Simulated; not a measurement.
Input of the run:

```
crystal:
  lattice:
    - [0.0, 2.5719519658, 2.5719519658]
    - [2.5719519658, 0.0, 2.5719519658]
    - [2.5719519658, 2.5719519658, 0.0]
  atoms:
    - { symbol: Eu, position: [0.5, 0.5, 0.5], spin: 7.0 }
    - { symbol: O, position: [0.0, 0.0, 0.0] }
basis:
  ecutwfc: 420
kpoints:
  mp_grid: { grid: [6, 6, 6] }
hamiltonian:
  xc: pbe
  hubbard: { sites: [{ species: Eu, l: f, u_eff: 6.0 }] }
scf:
  occupations: { method: gaussian, width: 0.1 }
output:
  forces: true
  stress: true
  eigenvalues: true
  hubbard: { sites: [{ species: Eu, l: f }] }
  populations: true
magnetization:
  spin_polarized: true
```

Command:
```bash
dft run input.yaml --threads 4 --pin off --max-ram 10240MiB --backend cpu --events-out ev --progress --plain --runs-dir out
```

How will the Eu f shell be filled?

Counting eigenvalues over 0.6 as filled, Eu has 7 filled f states (f⁷), 7 up and 0 down; the eigenvalues sum to 7.0.

The run may have settled in a state above the lowest, so this need not be the ground state. The k mesh is coarse for this system. Spin-orbit coupling is left out, which matters for Eu. Open shells can settle in several states, and this one need not be the lowest.

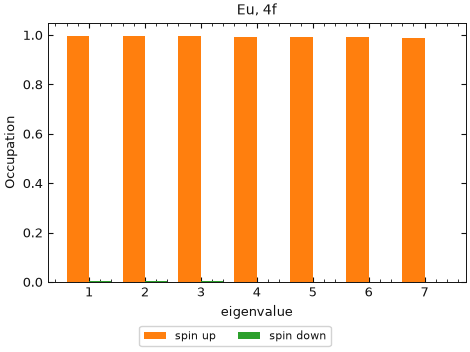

Eigenvalues of the local occupation matrix of the f shell (Löwdin-orthogonalised atomic projectors).

The PBE+U single point behind this (2 atoms in its input) took 2.5 s of wall time on 4 threads of Arm Neoverse V1, with a peak memory of 0.37 GiB. The host was shared, and the program was a development build.
